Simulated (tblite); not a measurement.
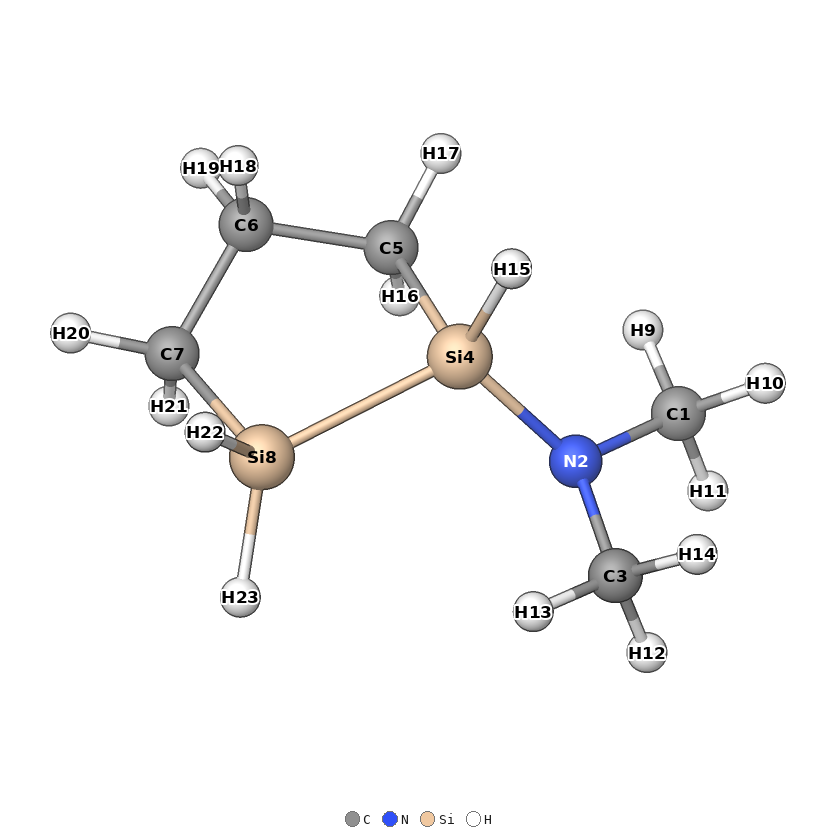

Numbered structure. The computed structure is the end point of a GFN2-xTB optimisation. A GFN2-xTB frequency run at this geometry shows a minimum.

List the bonds and their lengths. Leave out bonds to hydrogen.

```tsv
bond	length (Å)	order
C1–N2	1.442	single
N2–C3	1.439	single
N2–Si4	1.725	single
Si4–C5	1.910	single
Si4–Si8	2.304	single
C5–C6	1.528	single
C6–C7	1.530	single
C7–Si8	1.913	single
```

The GFN2-xTB harmonic vibrations run behind this (23 atoms in its input) took 1.2 s of wall time on one thread of Arm Neoverse V1, with a peak memory of 0.18 GiB. The host was shared with other jobs, which can slow a run.
